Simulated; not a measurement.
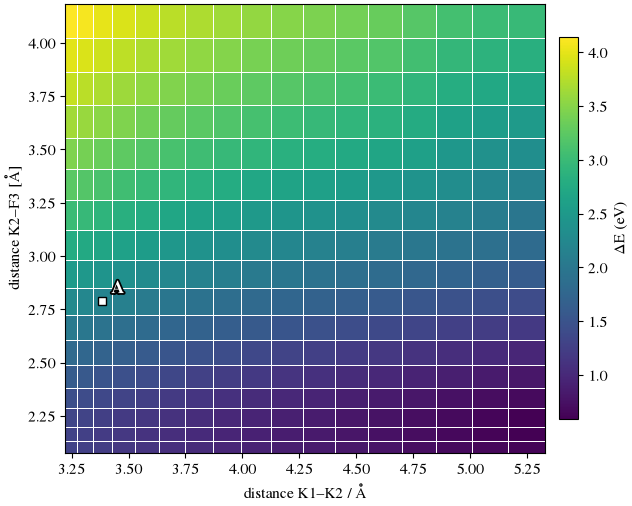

The system K⁺ + KF. Coordinates scanned: (1) distance K1–K2; (2) distance K2–F3. Nothing is relaxed (the angle K1–K2–F3 is fixed at 160 degrees). Grid: 17 × 17 points. Points are written as (first, second). Energies: eV, counted from K with charge +1 far from the relaxed KF (each part in its own basis). The D4 coefficients can switch as the alkali atoms part, which puts small steps into the map. Computed with RKS PBE0-D4/def2-SVPD.

In the figure: one coloured cell a grid point, the point A.

Q: Is A at rest? If not, where is it pushed?

A: A, at (3.382 Å, 2.787 Å), is not a stationary point. The computed force is 0.71 eV for each Å towards larger values of distance K1–K2 and 1.9 eV for each Å towards smaller values of distance K2–F3.

Cost: the run behind this (3 atoms in its input) needed 36 min of wall time on one thread of Arm Neoverse V1. The host was shared with other jobs. The program was a development build.
